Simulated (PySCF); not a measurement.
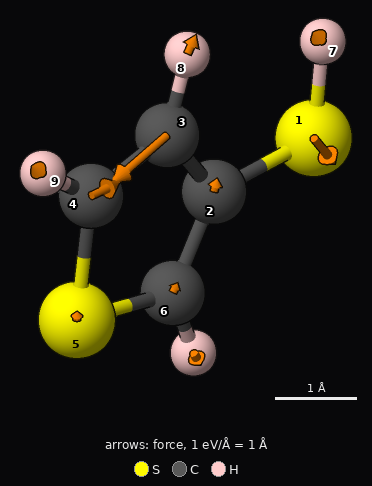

Starting geometry of C$_{4}$H$_{4}$S$_{2}$ with the computed forces as orange arrows. A ball-and-stick model, seen from a free direction.

The start comes from MMFF94s.

Level of theory: PBE0-D3(BJ)/def2-SVP geometry optimisation, gas phase (PySCF 2.14.0, density-fitted response routines). 

**Is this structure relaxed? If not, where do the atoms go?**

It isn't relaxed: the largest force vector, on a C atom, is 1.03 eV/Å. The final displacements have little in common with the starting forces (cosine between the two patterns −0.08). An H atom moves most after the best rigid fit: 0.76 Å. By element the largest moves are H 0.76 Å, S 0.44 Å, C 0.16 Å. Among the contacts that change: C–S 1.754 → 1.769 Å, H–S 1.340 → 1.352 Å, C–H 1.081 → 1.089 Å, C–C 1.422 → 1.430 Å. Bond angles that change, for instance: C–S–H 98.8° → 96.8°. Among other motions, torsion angles change about C–S by about 60°. After 16 geometry steps the energy has fallen by 0.046 eV.

The PBE0-D3(BJ)/def2-SVP geometry optimisation behind this (10 atoms in its input) needed 88 s (wall time) on one thread of Intel Xeon Platinum 8488C, with a peak memory of 0.47 GiB. The host was shared with other jobs, which can slow a run.
